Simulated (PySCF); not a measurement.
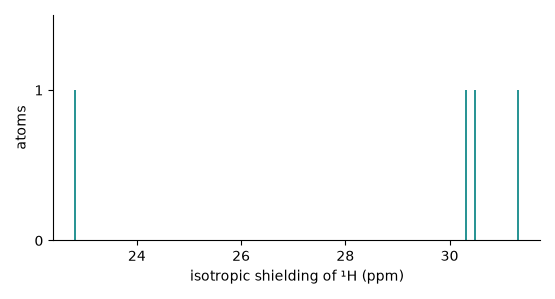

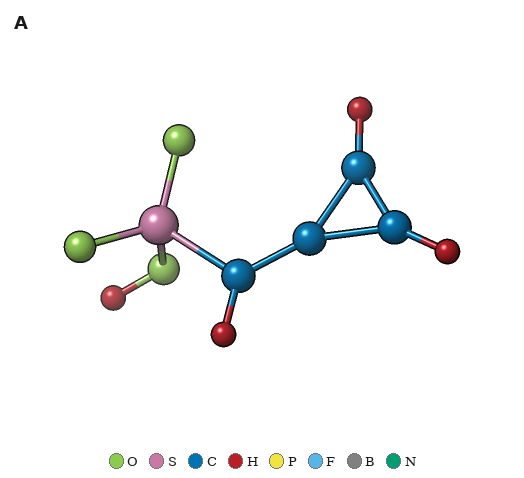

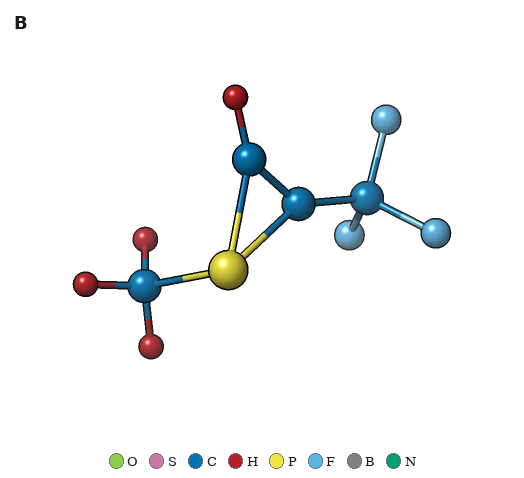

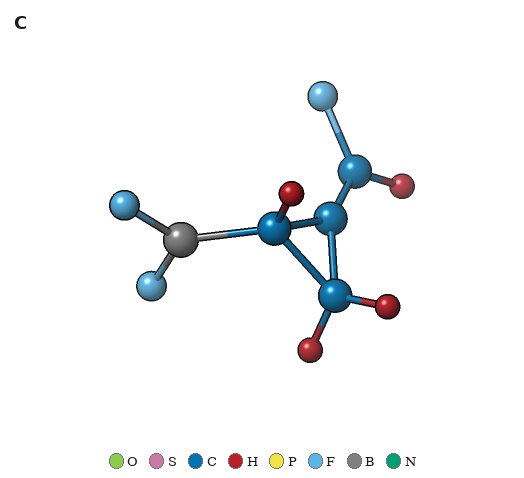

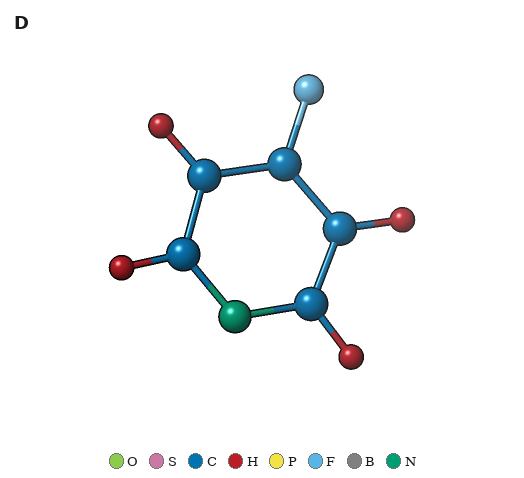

The sticks are computed shieldings of one of the molecules, for one fixed geometry (GFN2-xTB) with near-equal lines merged to their mean. Low shielding means a high chemical shift. Method: GIAO PBE0/pcSseg-1 NMR shielding, non-relativistic, gas phase (PySCF 2.14.0).

> Match the spectrum to a structure.

B, `CP1C=C1C(F)(F)F`. Its 4 H atoms give lines at 22.82, 30.31, 30.49, 31.32 ppm.

The geometry is semi-empirical. Around B, P such bond lengths and angles can be off by a tenth of an ångström or more and by several degrees, and values that hang on the shape move with them.

Time and hardware: 4 timed runs behind this (PBE0/pcSseg-1 NMR shielding; inputs of 11 to 12 atoms) took 16 to 20 s of wall time each, on one thread of Arm Neoverse N1 or Arm Neoverse V1. The hosts were shared with other jobs, which can slow a run.
